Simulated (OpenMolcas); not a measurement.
# BH3S (SMILES BS): levels of theory compared

We compute a comparison of 3 runs (UHF/STO-3G, UPBE/STO-3G, r2SCAN/STO-3G) of BH3S. 

The results are computed with OpenMolcas 26.06.

1 further run of the same task is left out (set aside as unsound or not needed).

## 1. The molecule

The species is BH3S (5 atoms), meant as a singlet with charge 0. SMILES: `BS`. One bond was lengthened or shortened from a relaxed shape.

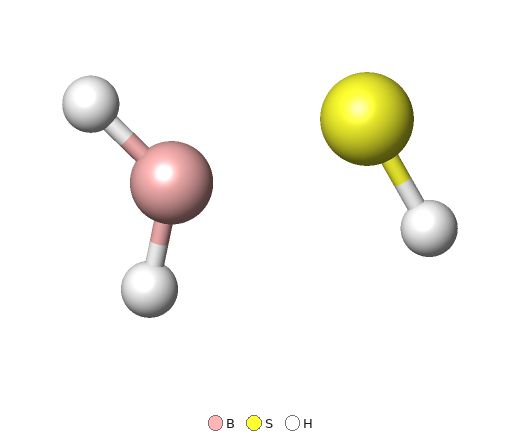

The structure, seen from a chosen angle (boron pink, sulfur yellow, hydrogen white).

## 2. A single-point energy at UHF/STO-3G (run 1)

Input file job.input:

```
>>> EXPORT MOLCAS_PRINT=2
&GATEWAY
BasLib=$CurrDir
Coord
5
angstrom
B       -0.530536      -0.835432       0.148694
S        0.161700       1.236900      -0.154300
H       -1.701336      -0.970832       0.324794
H        0.228664      -1.752032       0.134794
H        1.476100       1.004400      -0.313600
Basis=STO-3G
Group=NoSym
&SEWARD
&SCF
UHF
Thresholds=1e-10 1e-07 1e-07 1e-05
Scramble=0.25
PrOrbitals=1 1
```

The basis set STO-3G is read from a file made from the Basis Set Exchange's data (not shown).

Command:

```bash
$ export MOLCAS_MEM=1860
$ pymolcas job.input > job.log
```

What it wrote:

```text
--- Start Module: gateway ---
[...]
--- Stop Module: gateway /rc=_RC_ALL_IS_WELL_ ---
--- Start Module: seward ---
[...]
      Basis functions           17
--- Stop Module: seward /rc=_RC_ALL_IS_WELL_ ---
--- Start Module: scf ---
[...]
       Convergence after  20 Iterations
[...]
::    Total SCF energy                               -419.2230327124
[...]
      Total spin, S                                    -0.0000000000
[...]
      Total electronic charge=   24.000000
      Total            charge=   -0.000000
[...]
      Dipole Moment (debye):
      Origin of the operator (angstrom)=   -0.0145    0.6220   -0.0685
                   X=  3.6926E-01               Y= -1.1889E+00               Z=  6.7389E-02           Total=  1.2468E+00
      Quadrupole Moment (debye*angstrom):
[...]
--- Stop Module: scf /rc=_RC_ALL_IS_WELL_ ---
[...]
```

Run time: 1.6 s. Hardware: 1 thread of Arm Neoverse V2, shared host; peak memory 0.37 GiB.

## 3. The energy at UPBE/STO-3G (run 2)

Input file job.inp:

```
* BH3S Kohn-Sham DFT
>>> EXPORT MOLCAS_PRINT=2

&GATEWAY
 BasLib = $CurrDir
 Coord
 5
 angstrom
 B       -0.530536      -0.835432       0.148694
 S        0.161700       1.236900      -0.154300
 H       -1.701336      -0.970832       0.324794
 H        0.228664      -1.752032       0.134794
 H        1.476100       1.004400      -0.313600
 Basis = STO-3G
 Group = NoSym

&SEWARD
 GridInput
 Grid=UltraFine
 End of Grid

&SCF
 UHF
 KSDFT = PBE
 Thresholds = 1e-10 1e-07 1e-07 1e-05
 Scramble = 0.25
 PrOrbitals = 1 1
```

The basis set STO-3G is read from a file made from the Basis Set Exchange's data (not shown).

Command:

```bash
$ export MOLCAS_MEM=1860
$ pymolcas job.inp > job.log
```

What it wrote:

```text
--- Start Module: gateway ---
[...]
--- Stop Module: gateway /rc=_RC_ALL_IS_WELL_ ---
--- Start Module: seward ---
[...]
      Basis functions           17
--- Stop Module: seward /rc=_RC_ALL_IS_WELL_ ---
--- Start Module: scf ---
[...]
       Convergence after  15 Iterations
[...]
::    Total KS-DFT energy                            -419.8266730215
[...]
      Total spin, S                                    -0.0000000000
[...]
      Total electronic charge=   24.000000
      Total            charge=   -0.000000
[...]
      Dipole Moment (debye):
      Origin of the operator (angstrom)=   -0.0145    0.6220   -0.0685
                   X=  8.5540E-01               Y= -3.3085E-02               Z= -1.1549E-01           Total=  8.6380E-01
      Quadrupole Moment (debye*angstrom):
[...]
--- Stop Module: scf /rc=_RC_ALL_IS_WELL_ ---
[...]
```

It took 5.1 s on 1 thread of Arm Neoverse V2, shared host; peak memory 0.37 GiB.

## 4. A single-point energy at r2SCAN/STO-3G (run 3)

Input file job.input:

```
&GATEWAY
 BASLIB=$CurrDir
 COORD
 5
 angstrom
 B       -0.530536      -0.835432       0.148694
 S        0.161700       1.236900      -0.154300
 H       -1.701336      -0.970832       0.324794
 H        0.228664      -1.752032       0.134794
 H        1.476100       1.004400      -0.313600
 BASIS=STO-3G
 GROUP=NoSym

&SEWARD
 GRIDINPUT
 Grid=UltraFine
 End of Grid

&SCF
 KSDFT=2
 1.0 MGGA_X_R2SCAN
 1.0 MGGA_C_R2SCAN
 THRESHOLDS=1e-10 1e-07 1e-07 1e-05
 PRORBITALS=1 1
```

The basis set STO-3G is read from a file made from the Basis Set Exchange's data (not shown).

Command:

```bash
$ export MOLCAS_MEM=1860
$ pymolcas job.input > job.log
```

What it wrote:

```text
--- Start Module: gateway ---
[...]
--- Stop Module: gateway /rc=_RC_ALL_IS_WELL_ ---
--- Start Module: seward ---
[...]
      Basis functions           17
--- Stop Module: seward /rc=_RC_ALL_IS_WELL_ ---
--- Start Module: scf ---
[...]
       Convergence after  13 Iterations
[...]
::    Total KS-DFT energy                            -420.0230486487
[...]
      Total spin, S                                     0.0000000000
[...]
      Total electronic charge=   24.000000
      Total            charge=   -0.000000
[...]
      Dipole Moment (debye):
      Origin of the operator (angstrom)=   -0.0145    0.6220   -0.0685
                   X=  7.7066E-01               Y= -2.8230E-01               Z= -7.8847E-02           Total=  8.2451E-01
      Quadrupole Moment (debye*angstrom):
[...]
--- Stop Module: scf /rc=_RC_ALL_IS_WELL_ ---
[...]
```

Wall time 4.5 s (1 thread of Arm Neoverse V2, shared host); peak memory 0.37 GiB.

## 5. Overview of the runs

```tsv
run	level	integration grid	scramble	energy (Eh)	dipole moment (D)	HOMO energy (eV)	LUMO energy (eV)	wall time
1	UHF/STO-3G	–	0.25	-419.223033	1.25	-6.97	6.25	1.6 s
2	UPBE/STO-3G	UltraFine	0.25	-419.826673	0.86	-2.92	0.18	5.1 s
3	r2SCAN/STO-3G	UltraFine	–	-420.023049	0.82	-3.02	0.55	4.5 s
```

## 6. What came out

| quantity | value |
| --- | --- |
| run 3: total energy | -420.02305 Eh |
| run 3: dipole moment | 0.82 D |
| run 3: HOMO energy | -3.02 eV |
| run 3: LUMO energy | 0.55 eV |
| run 3: HOMO–LUMO gap | 3.57 eV |

What this shows: The dipole moment (its size) runs from 0.82 D (r2SCAN/STO-3G) to 1.25 D (UHF/STO-3G). The HOMO–LUMO gap runs from 3.10 eV (UPBE/STO-3G) to 13.22 eV (UHF/STO-3G). Exact exchange widens orbital gaps. Totals of different functionals can't be ranked against each other. In runs 1, 2, 3 the basis is minimal, so the values are rough. All runs together took 11 s, the longest 5.1 s.
